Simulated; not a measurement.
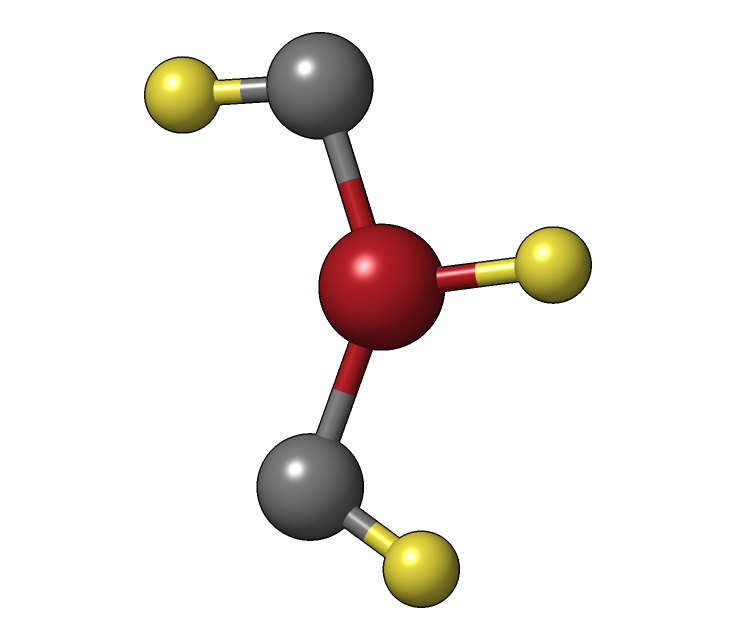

A ball-and-stick model of a molecule. Colours: carbon grey, sulfur red, hydrogen yellow.

Charge −1, singlet. The computed structure is the end point of a PBE-D4/def2-SVPD optimisation. No frequency run is at hand to confirm it as a minimum.

Count the atoms of each element.

Answer. C₂H₃S⁻, 6 atoms: 2 carbon, 3 hydrogen and 1 sulfur.

Which point group does it belong to?

Answer. Cs.

Run time: the calculation behind this (6 atoms in its input) took 11 s on 2 threads of Arm Neoverse V1. The host was shared, so the time is rough. The program was a development build.
